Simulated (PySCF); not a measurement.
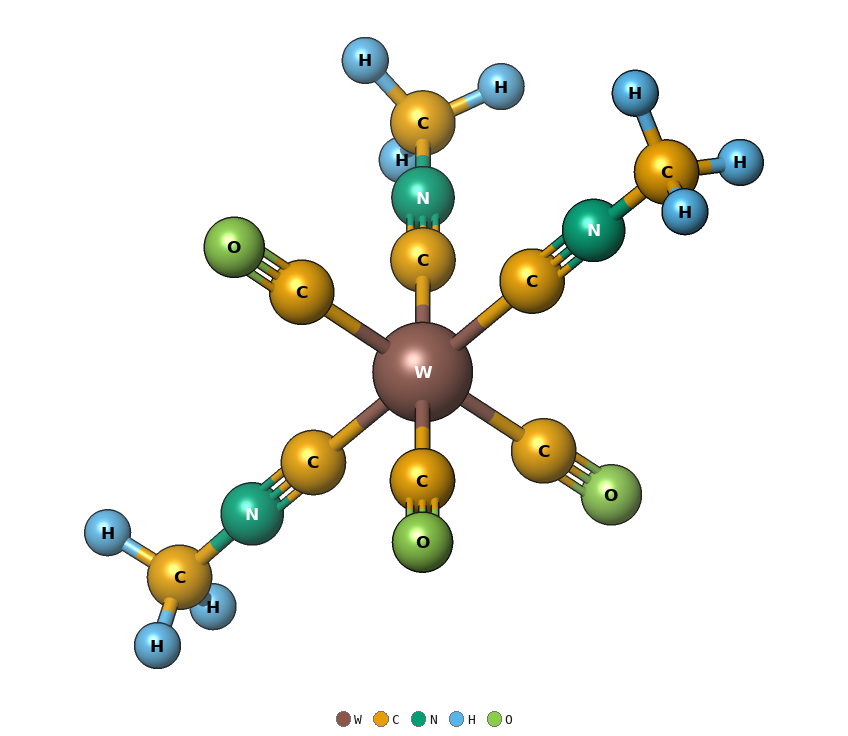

Charge 0, singlet. Computed geometry: PBE0-D3(BJ)/def2-SVP optimisation. No frequency run is at hand to confirm it as a minimum. Method: ωB97X-D/def2-SVPD, gas phase, core potentials on W (PySCF 2.14.0). Excitations: vertical, linear response.

> Give the lowest vertical singlet excitation at this level.

3.23 eV.

> Estimate the dipole moment.

5.84 D.

> What is the HOMO energy (Kohn–Sham orbital)?

−6.44 eV.

> Give the mean static polarisability at this level.

227.7 bohr³.

Cost: the TDDFT wB97X-D/def2-SVPD run behind this (25 atoms in its input) needed 2.5 min of wall time on 2 threads of Intel Xeon 6975P-C, with a peak memory of 3.7 GiB. The host was shared with other jobs.
